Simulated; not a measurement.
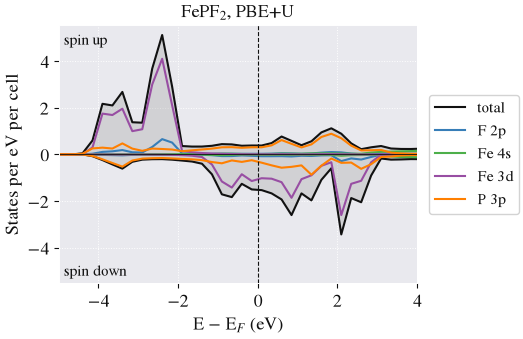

Density of states. Energies are counted from the Fermi level. The partial curves are projected on Löwdin-orthogonalised atomic shells. Spin-down states are drawn negative.

The input:

```
crystal:
  lattice:
    - [3.095388, 0.060233, -0.039755]
    - [-1.495531, 2.585719, -0.03007]
    - [-1.611366, 0.724228, 6.39104]
  atoms:
    - { symbol: P, position: [0.970427, 0.998179, 0.997389] }
    - { symbol: F, position: [0.053932, 0.844009, 0.31185] }
    - { symbol: F, position: [0.887666, 0.120037, 0.658112] }
    - { symbol: Fe, position: [0.541747, 0.568727, 0.49584] }
kpoints:
  mp_grid: { grid: [7, 7, 3], shift: [0.5, 0.5, 0.0] }
magnetization:
  spin_polarized: true
scf:
  occupations: { method: fermi_dirac }
  lower_state_search: "off"
  max_iter: 200
hamiltonian:
  pseudopotentials: { kind: paw }
  xc: pbe
  hubbard:
    projectors: all-electron-ortho-atomic
    sites: [{ species: Fe, l: d, u_eff: 1.05 }]
basis:
  ecutwfc: 420
  fft_grid_basis: typed
output:
  forces: true
  stress: true
  eigenvalues: true
  bader: true
  populations: true
  elf: true
  write_potential: true
  volumetric_format: npy
  dos:
    e_range: [-12, 8]
    de: 0.05
    projected: { site_lists: { F: [F], Fe: [Fe], P: [P] } }
checkpoint:
  read: saved_state
```

### What is the density of states at the Fermi level?

It is a metal. The density of states at the Fermi level is about 1.9 per eV and cell (mean within 0.25 eV), or 0.47 per atom.

### Is the cell magnetic? Give the net moment.

The two spin channels differ: the cell has a net moment of 3.5 μB, with spin up in the majority.

The structure was built from a prototype or by substitution, so it need not be a known phase. The atoms aren't at rest in this cell (largest force 2.4 eV/Å), so the relaxed material can differ. The cell is at 14 GPa in this functional.

The run behind this (4 atoms in its input) took 83 s of wall time on one thread (processor not recorded). The program was a development build.
